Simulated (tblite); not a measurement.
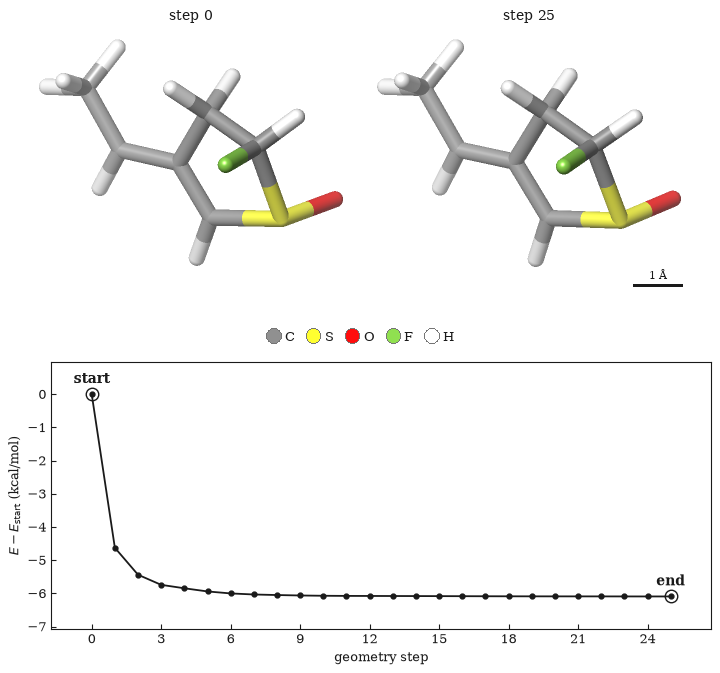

First and last geometry of a relaxation of C$_{6}$H$_{8}$FOS (multiplicity 2), with the history of the run. The picture is a stick view, seen from a free direction.

Theory: GFN2-xTB geometry optimisation, gas phase in tblite 0.8.0. 

What do the curves and the structures tell?

Answer. It converged. Over 25 geometry steps the energy falls by 6.09 kcal/mol. The largest moves after the best rigid fit, 0.057 Å, are those of C and H atoms. Largest moves by element: C 0.057 Å, H 0.056 Å, S 0.051 Å, F 0.042 Å, O 0.039 Å. Some distances before and after: C–C 1.449 → 1.378 Å, C–S 1.827 → 1.884 Å, C–C 1.327 → 1.377 Å, O–S 1.511 → 1.468 Å. Bond angles that change, for instance: S–C–H 122.8° → 119.3°, C–S–C 91.1° → 88.4°, C–C–S 113.2° → 115.9°.

Timing: the GFN2-xTB geometry optimisation behind this (17 atoms in its input) took 0.15 s (wall time) on one thread of Arm Neoverse V2, with a peak memory of 0.18 GiB. The host was shared with other jobs, which can slow a run.
